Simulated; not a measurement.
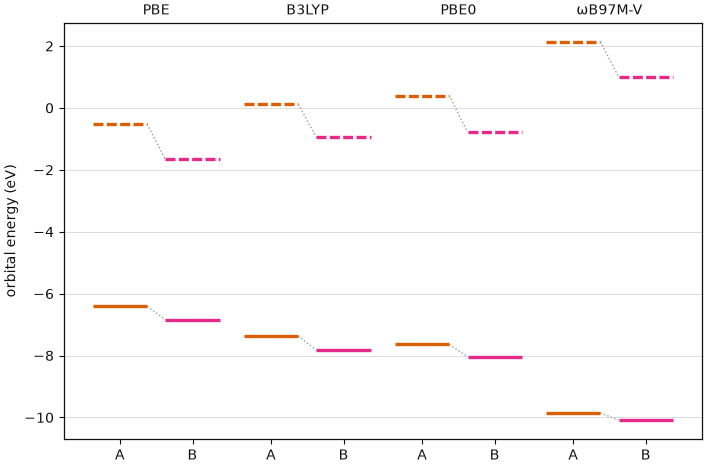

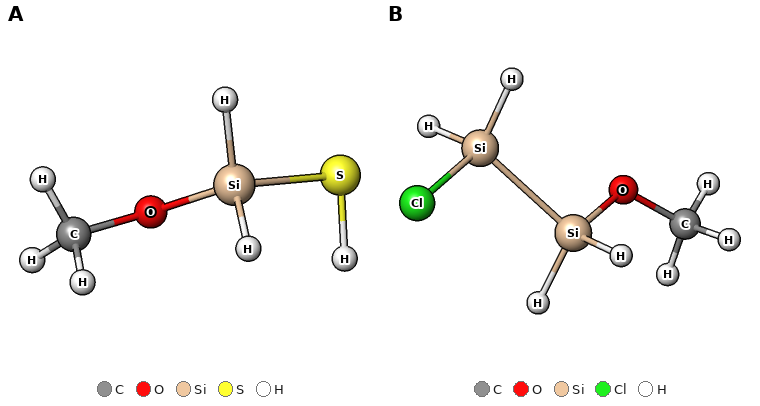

One change: A, CH₆OSSi (SMILES CO[SiH2]S), becomes B, CH₇ClOSi₂ (SMILES CO[SiH2][SiH2]Cl). SH on Si is replaced by SiH₂Cl (bound through Si). HOMO (solid) and LUMO (dashed) computed in def2-TZVPP at PBE0-D4/def2-TZVP geometries, both minima by their frequencies, gas phase. Empty levels above zero depend strongly on the basis.

> What does the change do to HOMO and LUMO?

PBE: the HOMO falls by 0.43 eV, the LUMO falls by 1.14 eV, and the separation goes from 5.89 to 5.17 eV. B3LYP: the HOMO falls by 0.46 eV, the LUMO falls by 1.06 eV, and the separation goes from 7.48 to 6.89 eV. PBE0: the HOMO falls by 0.40 eV, the LUMO falls by 1.19 eV, and the separation goes from 8.04 to 7.25 eV. ωB97M-V: the HOMO falls by 0.24 eV, the LUMO falls by 1.14 eV, and the separation goes from 11.99 to 11.09 eV.

> Do the functionals agree on the effect?

They agree on the direction for both levels; the HOMO shift lies between −0.46 and −0.24 eV and the LUMO shift between −1.19 and −1.06 eV, while the separations themselves differ by up to 6.1 eV between functionals.

Known limits of this run: one conformer of each flexible molecule.
